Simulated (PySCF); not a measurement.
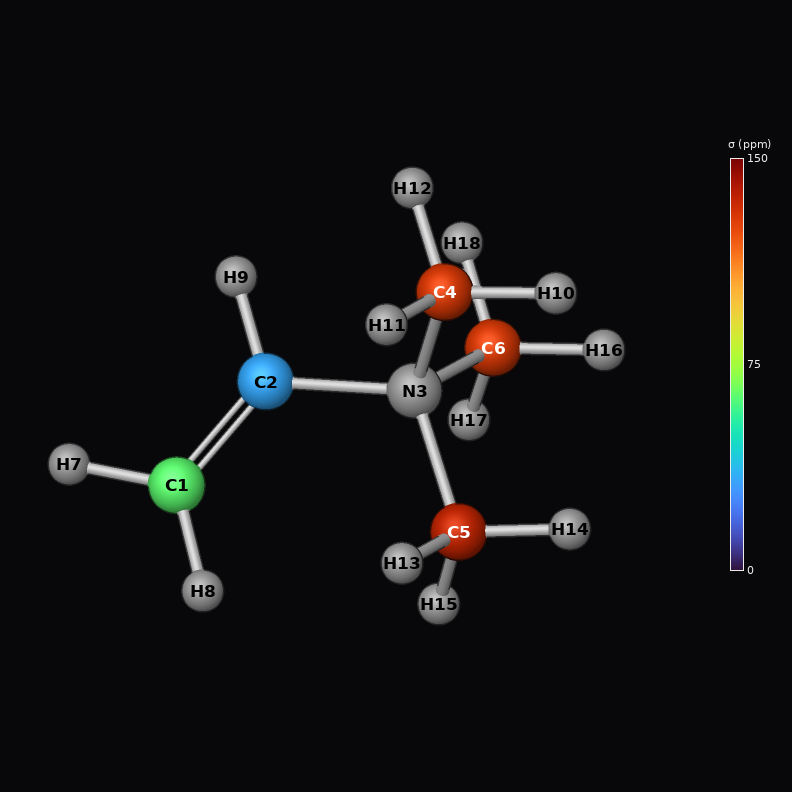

Atoms are coloured by their isotropic NMR shieldings (C only, the others grey). Charge +1, singlet. The geometry was computed by an optimisation with PBE0-D3(BJ)/def2-SVP. No frequency run is at hand to confirm it as a minimum. Properties computed with GIAO PBE0/pcSseg-1 NMR shielding, non-relativistic, IEF-PCM methanol (PySCF 2.14.0).

Give the isotropic NMR shieldings of the C atoms atom by atom.

```
atom  σ (ppm)
  C1     63.4
  C2     33.1
  C4    127.8
  C5    134.3
  C6    127.8
```

The PBE0/pcSseg-1 NMR shielding run behind this (18 atoms in its input) took 51 s of wall time on one thread (processor not recorded).
